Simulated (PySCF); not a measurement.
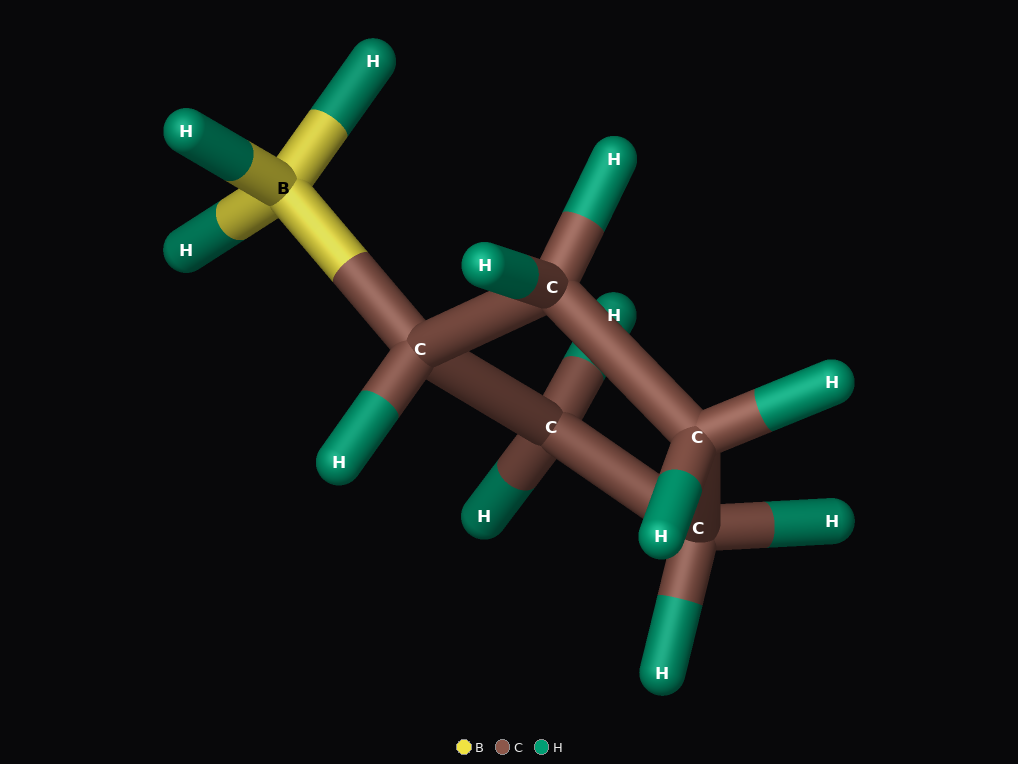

State: charge −1, singlet. The computed structure is the end point of a GFN2-xTB optimisation. No frequency run is at hand to confirm it as a minimum. Level of theory: PBE0/def2-SVPD, gas phase (PySCF 2.14.0).

### Give the HOMO energy (Kohn–Sham orbital) at this level.

−2.14 eV.

### Give the mean static polarisability at this level.

90.4 bohr³.

The geometry is semi-empirical. Around B such bond lengths and angles can be off by a tenth of an ångström or more and by several degrees, and values that hang on the shape move with them.

Run time: the TDDFT PBE0/def2-SVPD run behind this (18 atoms in its input) needed 33 s on one thread (processor not recorded).
